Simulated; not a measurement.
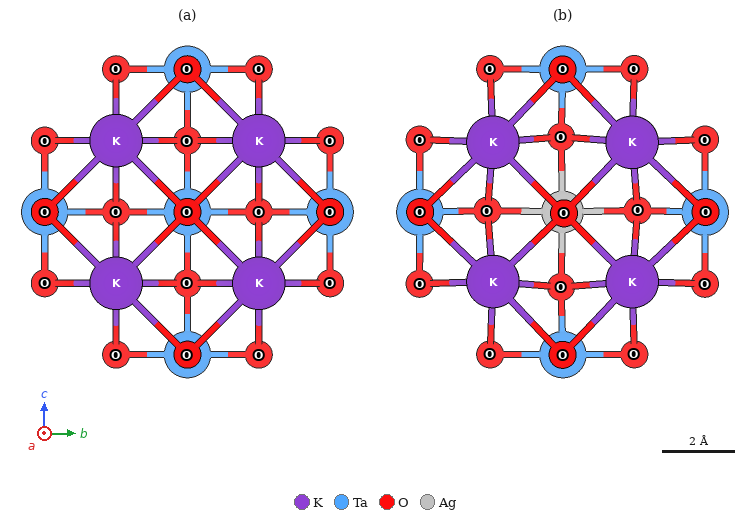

Left: perfect KTaO$_{3}$. Right: the same region with one point defect, after relaxing the atoms in a supercell of 40 sites. A ball-and-stick model of the atoms within 4.6 Å of one point, in a slice 5.0 Å thick across the line of sight, seen along the a axis.

The calculation used DFT, PBEsol, PAW, plane waves. (plane-wave cutoff 420 eV; k-point mesh 1 × 1 × 1; mesh shifted by (0.25, 0.25, 0.25); no spin polarisation) Fermi-Dirac smearing of 0.01 eV. A uniform background neutralises the charged cell. The axes drawn are those of the host's conventional cell.

**What kind of defect was made?**

A tantalum atom is replaced by silver.

The charge state of the cell is −2.

**How does the lattice respond?**

In the host the Ta atom has 6 O at 1.99 Å; the Ag atom ends with 6 O at 2.10 Å. Of the host's atoms, an oxygen atom moves furthest from its site, by 0.12 Å.

Limits of the set-up: the periodic images lie only 8.0 Å apart, so the values are limited by the cell's size; the cell is charged, on a uniform background, and energies carry no finite-size correction.

Time and hardware: the PBEsol relaxation behind this (40 atoms in its input) took 32 s of wall time on one NVIDIA H100 GPU, with 2 threads of AMD EPYC 7R13. The machine was shared with other jobs. The program was a development build.
